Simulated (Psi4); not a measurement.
**C$_{2}$HF$_{2}$Ge: single-point calculation**

- system: C$_{2}$HF$_{2}$Ge, multiplicity 2, SMILES C#[C][Ge]([F])[F]
- method: r2SCAN/6-31G*, UKS (Psi4 1.11)

The run did not end well. The geometry comes from this level: PBE0-D4/def2-TZVP.

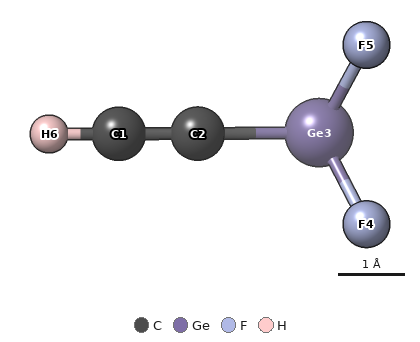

The structure as given in the input (ball-and-stick view, seen on its broad side; atoms are numbered from 1 in the order of the input). Sticks mark near contacts. Bond lengths as drawn: C–C 1.21 Å, C–Ge 1.89 Å, C–H 1.07 Å and F–Ge 1.73 Å.

### Input file (run.py)
```python
import psi4

psi4.set_memory('1600 MB')
psi4.set_num_threads(1)
psi4.set_output_file('c2hf2ge.out', False)

molecule = psi4.geometry("""
0 2
C     -0.190100     0.518400     1.692900
C     -0.131400     0.204200     0.530300
Ge    -0.289600    -0.139700    -1.323100
F     -0.276600    -1.850600    -1.565100
F      1.142900     0.424100    -2.108200
H     -0.213200     0.779700     2.727000
symmetry c1
""")

psi4.set_options({
    'basis': '6-31G*',
    'reference': 'uks',
    'scf_type': 'df',
    'soscf': True,
})

e = psi4.energy('r2scan')
print(f'r2scan energy: {e:.10f} Eh')
for k, v in sorted(psi4.core.scalar_variables().items()):
    print(f'{k:45s} {v:18.10f}')
```

Launch command:
```bash
python run.py
```

### The program's output
```
Psi4 1.11 release

   => Loading Basis Set <=

    Name: 6-31G*
    Role: ORBITAL
    Keyword: BASIS

         ---------------------------------------------------------
                                   SCF
                              UKS Reference
                        1 Threads,   1525 MiB Core
         ---------------------------------------------------------

  ==> Geometry <==

    Molecular point group: c1
    Full point group: C1

    Geometry (in Angstrom), charge = 0, multiplicity = 2:

       Center              X                  Y                   Z               Mass
    ------------   -----------------  -----------------  -----------------  -----------------
         C           -0.124209392709     0.722678577189     2.701951592681    12.000000000000
         C           -0.065509392709     0.408478577189     1.539351592681    12.000000000000
         GE          -0.223709392709     0.064578577189    -0.314048407319    73.921177761000
         F           -0.210709392709    -1.646321422811    -0.556048407319    18.998403162730
         F            1.208790607291     0.628378577189    -1.099148407319    18.998403162730
         H           -0.147309392709     0.983978577189     3.736051592681     1.007825032230

  Running in c1 symmetry.

  Rotational constants: A =      0.19486  B =      0.08590  C =      0.06692 [cm^-1]
  Rotational constants: A =   5841.62334  B =   2575.28788  C =   2006.14009 [MHz]
  Nuclear repulsion =  338.439495053189944

  Charge       = 0
  Multiplicity = 2
  Electrons    = 63
  Nalpha       = 32
  Nbeta        = 31

  ==> Algorithm <==

  SCF Algorithm Type is DF.
  DIIS enabled.
  MOM disabled.
  Fractional occupation disabled.
  Guess Type is SAD.
  Energy threshold   = 1.00e-06
  Density threshold  = 1.00e-06
  Integral threshold = 1.00e-12

  ==> Primary Basis <==

  Basis Set: 6-31G*
    Blend: 6-31G*
    Number of shells: 38
    Number of basis functions: 97
    Number of Cartesian functions: 97
    Spherical Harmonics?: false
    Max angular momentum: 2

  ==> DFT Potential <==

   => LibXC <=

    Version 7.1.2

   => Composite Functional: R2SCAN <=

    r2SCAN Meta-GGA XC Functional  (0.1021/acs.jpclett.0c02405)

    Deriv               =              1
    GGA                 =           TRUE
    Meta                =           TRUE

    Exchange Hybrid     =          FALSE
    MP2 Hybrid          =          FALSE

   => Exchange Functionals <=

    1.0000   XC_MGGA_X_R2SCAN

   => Correlation Functionals <=

    1.0000   XC_MGGA_C_R2SCAN

   => LibXC Density Thresholds  <==

    XC_MGGA_C_R2SCAN:  1.00E-15
    XC_MGGA_X_R2SCAN:  1.00E-11

   => Molecular Quadrature <=

    Radial Scheme          =       TREUTLER
    Pruning Scheme         =           NONE
    Nuclear Scheme         =       TREUTLER

    Blocking Scheme        =         OCTREE
    BS radius alpha        =              1
    Pruning alpha          =              1
    Radial Points          =             75
    Spherical Points       =            302
    Total Points           =         130551
    Total Blocks           =           1045
    Max Points             =            256
    Max Functions          =             94
    Weights Tolerance      =       1.00E-15

   => Loading Basis Set <=

    Name: (6-31G* AUX)
    Role: JKFIT
    Keyword: DF_BASIS_SCF

  ==> Integral Setup <==

  DFHelper Memory: AOs need 0.043 GiB; user supplied 0.498 GiB.
  SCF_SUBTYPE=INCORE selected. In-core MEM_DF algorithm will be used.
  Using in-core AOs.

  ==> MemDFJK: Density-Fitted J/K Matrices <==

    J tasked:                   Yes
    K tasked:                    No
    wK tasked:                   No
    Memory [MiB]:               509
    Algorithm:                 Core
    Schwarz Cutoff:           1E-12
    Mask sparsity (%):       2.6783
    Fitting Condition:        1E-10

   => Auxiliary Basis Set <=

  Basis Set: (6-31G* AUX)
    Blend: CC-PVDZ-JKFIT
    Number of shells: 152
    Number of basis functions: 558
    Number of Cartesian functions: 558
    Spherical Harmonics?: false
    Max angular momentum: 3

  Cached 100.0% of DFT collocation blocks in 0.620 [GiB].

  Minimum eigenvalue in the overlap matrix is 6.0526667056E-04.
  Reciprocal condition number of the overlap matrix is 9.6312075343E-05.
    Using symmetric orthogonalization.

  ==> Pre-Iterations <==

  SCF Guess: Superposition of Atomic Densities via on-the-fly atomic UHF (no occupation information).

   -------------------------
    Irrep   Nso     Nmo
   -------------------------
     A         97      97
   -------------------------
    Total      97      97
   -------------------------

  ==> Iterations <==

                           Total Energy        Delta E     RMS |[F,P]|

   @DF-UKS iter SAD: -2349.42568992688257   -2.34943e+03   0.00000e+00
   @DF-UKS iter   1: -2351.47802697533371   -2.05234e+00   3.10059e-02 ADIIS/DIIS
   @DF-UKS iter   2: -2347.96345697145398    3.51457e+00   6.07950e-02 ADIIS/DIIS
   @DF-UKS iter   3: -2352.94842990809821   -4.98497e+00   6.33768e-03 ADIIS/DIIS
```

### What the run reported

```csv
quantity,value
outcome,ended with an error
hardware,"1 thread of Intel Xeon (Sapphire Rapids), 16 GiB of memory available, shared host"
wall time,6.3 s
peak memory,0.9 GiB
```

The run ended with an error: “Fatal Error: Vx: UKS does not support rotated V builds for MGGA's”
